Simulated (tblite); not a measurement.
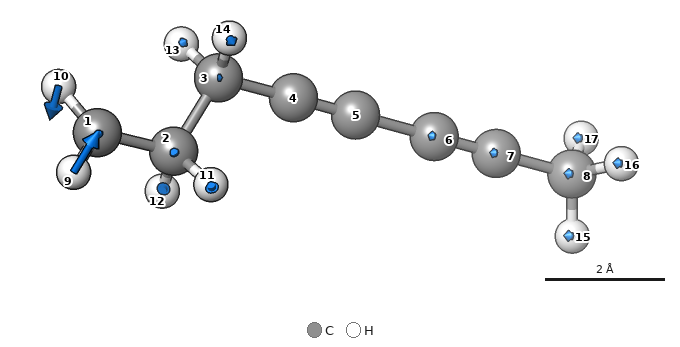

A relaxation of C₈H₉ (multiplicity 2). The starting structure is drawn; blue arrows show the displacements, at their true length. The two geometries are superimposed by the best rigid fit.

A ball-and-stick model, seen from a free direction.

The calculation used GFN2-xTB geometry optimisation, gas phase in tblite 0.8.0. 

> Which element moves most?

Hydrogen: up to 0.86 Å, against 0.17 Å for carbon.

> Describe the change and its energy.

The atom that moves furthest after the best rigid fit is H9 (0.86 Å). By element the largest moves are H 0.86 Å, C 0.17 Å. Near-neighbour distances that change, for instance: C5–C6 1.535 → 1.358 Å, C2–C3 1.524 → 1.566 Å, C7–C8 1.469 → 1.442 Å, C3–C4 1.462 → 1.439 Å. Among the angles between lasting bonds that change: C3–C2–H12 110.7° → 107.2°, H13–C3–H14 105.6° → 108.5°, C1–C2–H11 108.1° → 110.9°. After 125 geometry steps the energy has fallen by 13.8 kcal/mol. The run took 0.61 s on 1 thread of Arm Neoverse V2, with other jobs on the host.
